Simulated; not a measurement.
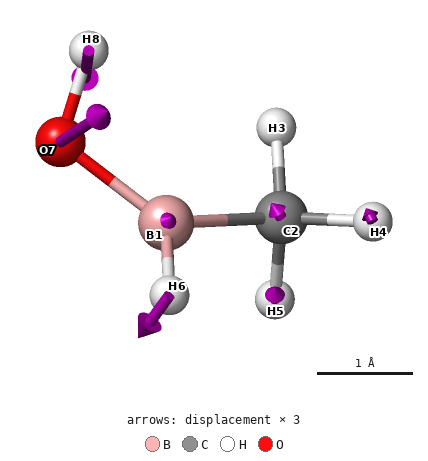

This is a relaxation of CH₅BO. The starting structure is drawn; purple arrows show the displacements, magnified 3 times. The two geometries are superimposed by the best rigid fit.

A ball-and-stick model, seen from a free direction.

The run prepares the start of a later molecular dynamics calculation, from a guessed geometry.

The calculation used RKS PBE0-D4/6-31G*. Settings: no spin polarisation; force threshold 0.02 eV/Å; at most 40 steps.

> What happened in the run?

The atom that moves furthest after the best rigid fit is O7 (0.41 Å). By element the largest moves are O 0.41 Å, H 0.37 Å, C 0.07 Å, B 0.05 Å. Among the contacts that change: B1–O7 1.410 → 1.356 Å, O7–H8 1.010 → 0.967 Å, B1–C2 1.600 → 1.573 Å, B1–H6 1.190 → 1.202 Å. Bond angles that change, for instance: B1–C2–H3 109.5° → 115.1°, H6–B1–O7 120.0° → 114.6°, H4–C2–H5 109.4° → 105.5°. Among other motions, groups turn about B1–O7 by about 65°. The energy falls by 15.1 kcal/mol in 9 geometry steps. The largest force component goes from 2 to 0.0072 eV/Å. Cost: 18 s on 1 thread of AMD EPYC 7R43 64-Core Processor (Zen 3), with other jobs on the host, peak memory 0.14 GiB.
